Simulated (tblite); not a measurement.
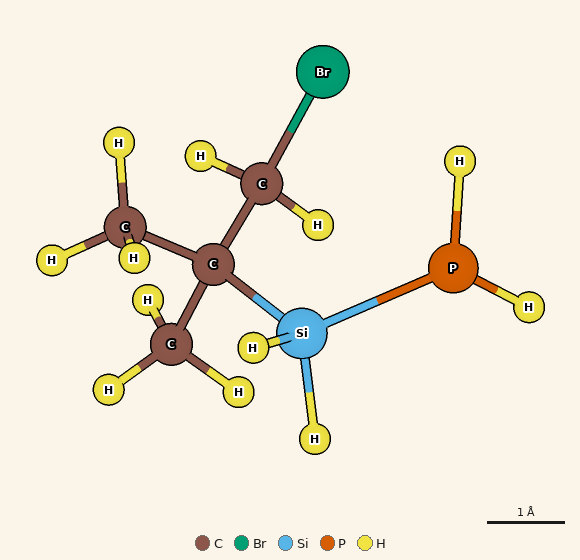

Starting structure of C₄H₁₂BrPSi. A ball-and-stick model, seen at a tilt.

The calculation used GFN2-xTB geometry optimisation, gas phase in tblite.

```xyz
19

C    -1.0681   -0.7662   -1.2724
C    -0.4873   -0.0063   -0.0824
C    -1.5028   -0.0494    1.0123
C    -0.1956    1.3722   -0.6075
Br    0.5672    2.5715    0.6830
Si    0.9816   -0.9704    0.4827
P     2.8285    0.1296    0.7353
H    -0.1943   -1.0715   -1.8971
H    -1.6876   -1.6223   -0.9411
H    -1.6237   -0.0038   -1.8568
H    -1.1224   -0.7288    1.8174
H    -2.4476   -0.5084    0.6237
H    -1.7143    0.9256    1.4997
H    -1.1517    1.7623   -0.9884
H     0.4605    1.2267   -1.5021
H     0.6652   -1.7011    1.7555
H     1.2340   -2.0437   -0.5034
H     2.7728    1.3521    1.4507
H     3.6759    0.1411   -0.4167
```

**What does the optimiser find from here?**

The atom that moves furthest after the best rigid fit is H18 (2.65 Å). By element the largest moves are H 2.65 Å, P 1.27 Å, Br 0.56 Å, Si 0.44 Å, C 0.30 Å. Among the contacts that change: Br5–P7 3.329 → 4.048 Å, Br5–Si6 3.572 → 3.392 Å, C2–Si6 1.846 → 1.926 Å, Si6–P7 2.164 → 2.240 Å. Bond angles that change, for instance: Si6–P7–H18 117.6° → 94.7°, H18–P7–H19 115.0° → 92.5°, Si6–P7–H19 114.6° → 96.0°. Among other motions, groups turn about C2–Si6 by about 55°, C2–C3 by about 50°. Over 196 geometry steps the energy falls by 1.973 eV.

Step by step:

| step | E − E(0), eV |
| --- | --- |
| 0 | 0.0000 |
| 1 | -0.3202 |
| 2 | -0.6959 |
| 3 | -0.9855 |
| 4 | -1.2549 |
| 5 | -1.3414 |
| 6 | -1.3982 |
| 7 | -1.4098 |
| 8 | -1.4290 |
| 9 | -1.4385 |
| 10 | -1.4509 |
| 20 | -1.5257 |
| 30 | -1.5865 |
| 39 | -1.6300 |
| 49 | -1.6998 |
| 59 | -1.7359 |
| 69 | -1.7421 |
| 79 | -1.7460 |
| 88 | -1.7494 |
| 98 | -1.7572 |
| 108 | -1.7752 |
| 118 | -1.8265 |
| 127 | -1.8799 |
| 137 | -1.9152 |
| 147 | -1.9355 |
| 157 | -1.9470 |
| 167 | -1.9590 |
| 176 | -1.9648 |
| 186 | -1.9719 |
| 196 | -1.9731 |

The structure at the end:

```xyz
19

C    -0.7755   -0.7965   -1.3431
C    -0.5309   -0.0150   -0.0504
C    -1.7461   -0.1471    0.8611
C    -0.3278    1.4373   -0.4500
Br    0.1545    2.5673    1.0621
Si    1.0483   -0.6952    0.8173
P     2.7549   -0.1081   -0.5094
H     0.1025   -0.7645   -1.9885
H    -0.9974   -1.8369   -1.1172
H    -1.6205   -0.3818   -1.8939
H    -1.8954   -1.1871    1.1406
H    -2.6486    0.2030    0.3583
H    -1.6180    0.4315    1.7737
H    -1.2323    1.8762   -0.8760
H     0.4933    1.5358   -1.1637
H     1.1278   -0.2306    2.2047
H     0.9575   -2.1598    0.8139
H     3.7046   -0.7999    0.2154
H     3.0396    1.0804    0.1373
```

The end point in the same view:

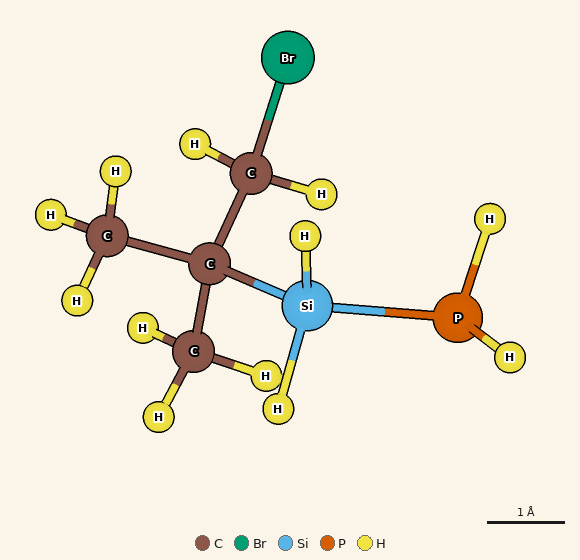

Cost: the GFN2-xTB geometry optimisation behind this (19 atoms in its input) needed 1.6 s (wall time) on one thread of Arm Neoverse V2, with a peak memory of 0.18 GiB. The host was shared with other jobs, which can slow a run.
